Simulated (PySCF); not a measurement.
## NMR shielding calculation, with input and output: C3H10AsNSi

- system: C3H10AsNSi, SMILES C=CCN[SiH2][AsH2]
- method: GIAO PBE0/pcSseg-1 NMR shielding, non-relativistic, gas phase (PySCF 2.14.0)

The geometry comes from this level: GFN2-xTB, NEB image 0 of 0 to 8. It belongs to a series of runs on one base structure; here: NEB image 0 of 0 to 8. Figures and captions count atoms from 1; the log counts them from 0 in places.

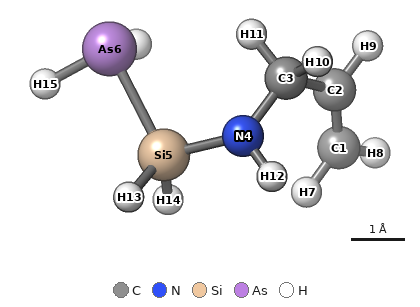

*The input geometry (ball-and-stick view, seen at a tilt; atoms are numbered from 1 in the order of the input).*

## Key numbers

- outcome: converged
- total energy: −2699.570380 hartree
- HOMO: −6.85 eV
- LUMO: 0.09 eV
- dipole moment: 1.01 D
- isotropic shielding, C: 38.0 to 135.7 ppm
- isotropic shielding, N: 245.2 ppm
- isotropic shielding, Si: 377.1 ppm
- isotropic shielding, As: 2008.6 ppm
- isotropic shielding, H: 25.5 to 31.6 ppm
- hardware: 1 CPU thread, shared host
- wall time: 77 s
- peak memory: 0.82 GiB

## Notes

Spin–orbit coupling is left out, which matters for the heavy atoms.

## Input
```
{"job": {"kind": "nmr", "xc": "PBE0", "basis": "pcSseg-1", "pop": false}, "charge": 0, "multiplicity": 1}
C      2.101200     0.300600    -0.769600
C      1.617800     1.006200     0.234500
C      0.541400     0.553700     1.180900
N      0.042000    -0.780100     0.986800
Si    -1.216900    -1.189300    -0.118500
As    -2.766100     0.534800    -0.009700
H      1.740700    -0.689200    -0.994600
H      2.877700     0.682100    -1.410000
H      1.996000     1.998800     0.443100
H      0.923800     0.652200     2.207300
H     -0.309300     1.248000     1.091000
H      0.762700    -1.468600     1.141700
H     -1.730600    -2.460900     0.415500
H     -0.755100    -1.484000    -1.495000
H     -3.686200    -0.164000    -0.966600
H     -2.146700     1.268600    -1.168100
```

The first line tells a small driver script what to run in PySCF; the rest is the geometry in Å.

Command:
```bash
OMP_NUM_THREADS=1 python <driver script> task.json out
```

## Log
```
coarse grid: 59128 points
cycle   1  E = -2699.5155195425  dE = -3.185e-01  |g| = 7.753e-01  |ddm| = 3.623e+00
cycle   2  E = -2699.5007572600  dE =  1.476e-02  |g| = 6.721e-01  |ddm| = 9.012e-01
cycle   3  E = -2699.5643025494  dE = -6.355e-02  |g| = 1.690e-01  |ddm| = 6.652e-01
cycle   4  E = -2699.5700230816  dE = -5.721e-03  |g| = 4.474e-02  |ddm| = 1.781e-01
cycle   5  E = -2699.5703693503  dE = -3.463e-04  |g| = 7.732e-03  |ddm| = 4.060e-02
cycle   6  E = -2699.5703826090  dE = -1.326e-05  |g| = 2.775e-03  |ddm| = 9.962e-03
cycle   7  E = -2699.5703843493  dE = -1.740e-06  |g| = 9.652e-04  |ddm| = 2.814e-03
final grid: 123336 points
cycle   8  E = -2699.5703790704  dE =  3.189e-07  |g| = 1.548e-03  |ddm| = 2.878e-03
cycle   9  E = -2699.5703779078  dE =  1.163e-06  |g| = 2.620e-03  |ddm| = 3.539e-03
cycle  10  E = -2699.5703797015  dE = -1.794e-06  |g| = 1.288e-04  |ddm| = 2.165e-03
cycle  11  E = -2699.5703797059  dE = -4.440e-09  |g| = 1.748e-05  |ddm| = 1.452e-04
cycle  12  E = -2699.5703797060  dE = -4.820e-11  |g| = 4.404e-06  |ddm| = 1.523e-05
```

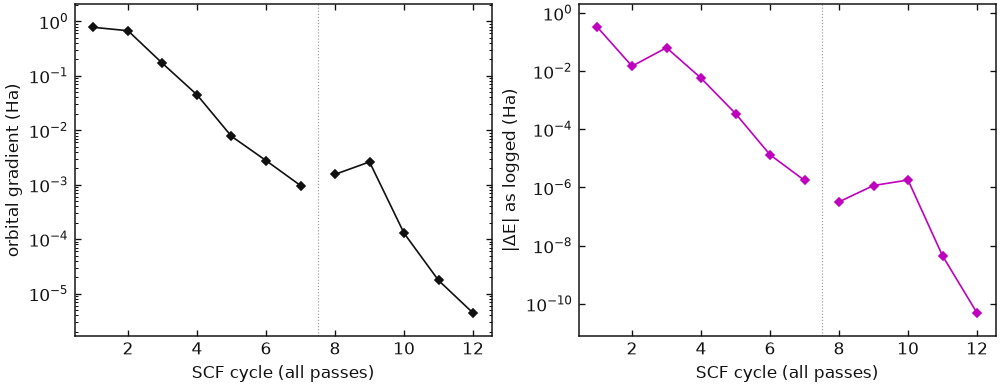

*Convergence of the self-consistent field: orbital gradient and size of the energy change against the SCF cycle. The dotted line marks the change from a coarse to the final integration grid.*

The first 7 cycles use a coarse grid, the final grid takes over at cycle 8, and the field converges after 12 cycles in all.

```
converged SCF energy = -2699.5703797060

GIAO shielding tensors (ppm)
atom      isotropic    diamagn.    paramagn.     s11        s22        s33       span
  0 C       69.204     255.620    -186.417    -46.365     75.274    178.702    225.067
  1 C       37.958     258.169    -220.211    -83.093     46.874    150.093    233.187
  2 C      135.695     244.085    -108.390    121.272    130.904    154.910     33.638
  3 N      245.218     323.998     -78.780    213.575    225.112    296.966     83.391
  4 Si     377.111     880.303    -503.191    313.655    365.175    452.504    138.849
  5 As    2008.645    2879.384    -870.739   1899.752   1981.399   2144.783    245.031
  6 H       26.102      33.460      -7.358     22.700     24.928     30.677      7.976
  7 H       26.207      29.023      -2.816     23.742     25.444     29.435      5.693
  8 H       25.539      30.706      -5.167     24.112     24.935     27.570      3.458
  9 H       27.845      28.804      -0.959     22.241     26.615     34.678     12.437
 10 H       28.297      31.278      -2.980     22.452     30.264     32.175      9.723
 11 H       31.574      33.408      -1.834     22.813     28.848     43.062     20.249
 12 H       26.393      29.047      -2.654     22.451     24.691     32.038      9.586
 13 H       25.707      30.105      -4.398     20.961     24.802     31.359     10.398
 14 H       30.154      28.914       1.240     23.069     23.747     43.646     20.577
 15 H       29.797      30.716      -0.919     21.833     25.479     42.080     20.247
```

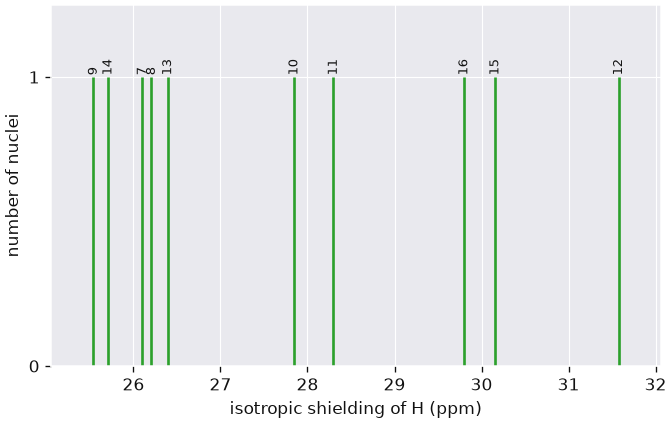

*Isotropic shieldings of the hydrogen nuclei in this fixed geometry, labelled by atom number; shielding grows to the right, so chemical shift grows to the left.*

The least shielded is H9 (25.5 ppm), the most shielded H12 (31.6 ppm).

Hardware: one thread of Intel Xeon at 2.5 GHz. The machine was shared with other jobs.
